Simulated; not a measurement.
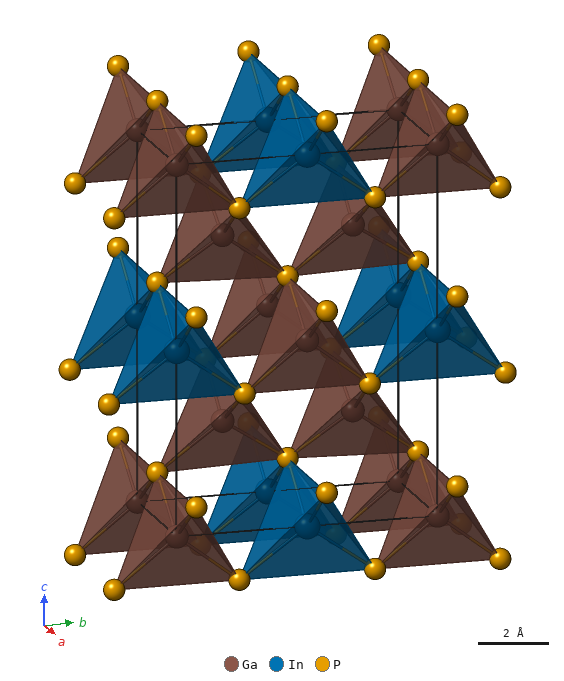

The figure gives a polyhedral picture of the atoms, viewed slightly off an axis. Lines trace the edges of the conventional unit cell. Some atoms of the next cells are drawn as well.

InGa₃P₄, space group Amm2 (No. 38), a = 3.93 Å, b = 7.88 Å, c = 11.15 Å, α = 90.00°, β = 90.00°, γ = 90.00°.

Level of theory and settings: unnamed code, difference of finished runs, DFT, PBE with spin-orbit coupling, plane waves, PAW, a kinetic-energy cutoff of 420 eV.

**How large a gap does the method give, if there is one?**

A semiconductor at this level, with a gap of 1.04 eV.

Starting structure: a structure type filled with these elements by a generator (whether the compound takes this form wasn't checked). Earlier steps of the study may have refined or changed the cell and positions. The program was used for an electronic-structure calculation on it.
